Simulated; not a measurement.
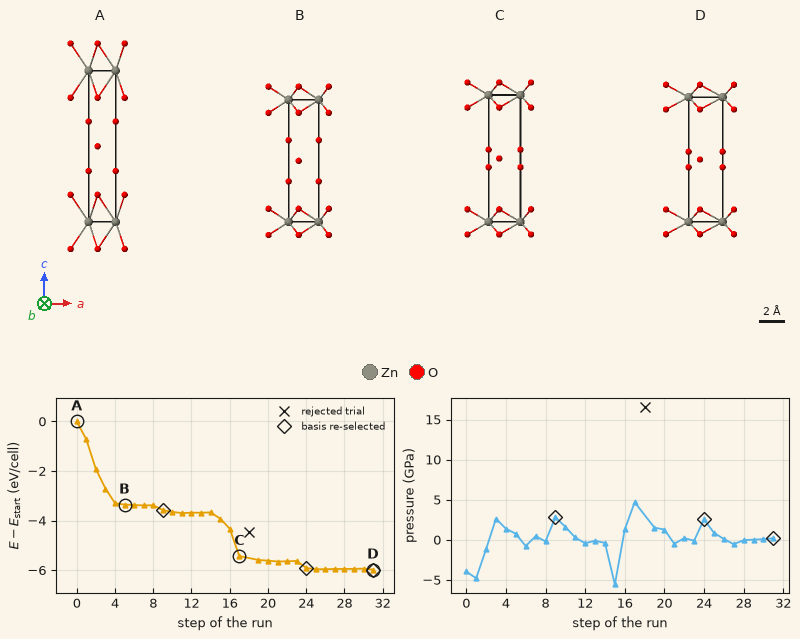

Frames of a relaxation of solid ZnO5 (a generated structure, set up in P-6m2) (coarse preliminary run), marked on the history of the run. Style: ball-and-stick. Shown: the cell of the calculation, along the b axis.

The calculation used DFT PBE, scalar-relativistic, plane waves, PAW. Settings: plane-wave cutoff 420 eV; k-point mesh 6 × 6 × 2; occupations gaussian; smearing width 0.1 eV; collinear spin; cell and atoms relaxed; force threshold 0.04 eV/Å; at most 70 steps.

Q: Describe the path.

A: After 27 accepted moves (31 points after the start) the energy has fallen by 5.976 eV per cell of the calculation. The largest force component goes from 0.96 to 0.034 eV/Å. Pressure: −3.94 GPa at the start and 0.20 GPa at the end. The line search rejected the trial step at point 18 of the run, counted from 0. The SCF was repeated 3 times at an unchanged geometry on a basis and grid sized afresh for the cell, which shifted the energy by 0.283 eV per cell of the calculation at most. The largest moves relative to the cell, 1.05 Å, are those of O atoms. Zn stays in place. Cell: a = b 2.601 → 3.271 Å (+25.8 %), c 12.589 → 10.388 Å (−17.5 %). Volume +30.5 %. Some distances before and after: O–O 4.123 → 1.295 Å, O–Zn 2.712 → 2.150 Å. New near contacts form, among them: O–O (4.12 → 1.29 Å). The space group stays P-6m2 (No. 187). The run may lie on a higher electronic state than the lowest, so the end point isn't shown to be the ground-state structure. Cost: 11 min on 1 thread of Arm Neoverse N1 (shared host), peak memory 0.37 GiB. Energy changes below include the shifts from bases selected anew. From step 0 to 5: O atoms move most (0.73 Å), volume +0.2 %, energy −3.354 eV per cell of the calculation. From step 5 to 17: O atoms move most (1.05 Å), volume +15.7 %, energy −2.074 eV per cell of the calculation. From step 17 to 31: O atoms move most (0.07 Å), volume +12.6 %, energy −0.548 eV per cell of the calculation.

```tsv
step	E − E(0), meV/atom	largest force component, eV/Å	pressure, GPa	volume, Å³/atom	note
0	0.00	0.9576	-3.94	12.289	
1	-121.25	2.1671	-4.79	11.688	
2	-320.73	2.0505	-1.16	11.222	
3	-450.68	1.1644	2.64	11.161	
4	-549.53	0.5197	1.40	11.790	
5	-559.05	0.5334	0.76	12.316	
6	-561.90	0.2533	-0.77	12.613	
7	-564.36	0.0167	0.46	12.491	
8	-563.46	0.0199	-0.19	12.670	
9	-595.54	0.0141	2.82	12.670	same geometry, new basis
10	-607.77	0.0931	1.63	13.092	
11	-616.27	0.1950	0.30	13.885	
12	-613.20	0.0604	-0.43	14.459	
13	-613.64	0.0239	-0.10	14.487	
14	-611.43	0.0713	-0.38	14.687	
16	-720.86	1.9803	1.30	14.234	
17	-904.67	1.8037	4.69	14.249	
18	-743.58	12.5442	16.61	14.687	rejected
19	-931.12	0.9056	1.52	14.646	
20	-935.89	0.4105	1.28	14.834	
21	-941.47	0.1768	-0.49	14.639	
22	-940.20	0.0454	0.22	14.822	
23	-937.79	0.0308	-0.10	15.035	
24	-984.90	0.0473	2.55	15.035	same geometry, new basis
25	-993.46	0.0965	0.89	14.998	
27	-991.64	0.2950	-0.54	15.508	
28	-991.56	0.0412	-0.03	15.645	
29	-990.91	0.0057	0.02	15.775	
30	-989.28	0.0395	0.09	16.040	
31	-996.02	0.0341	0.20	16.040	same geometry, new basis
```

Limits of the set-up: the k-point mesh may be coarse for a cell with partly filled bands.
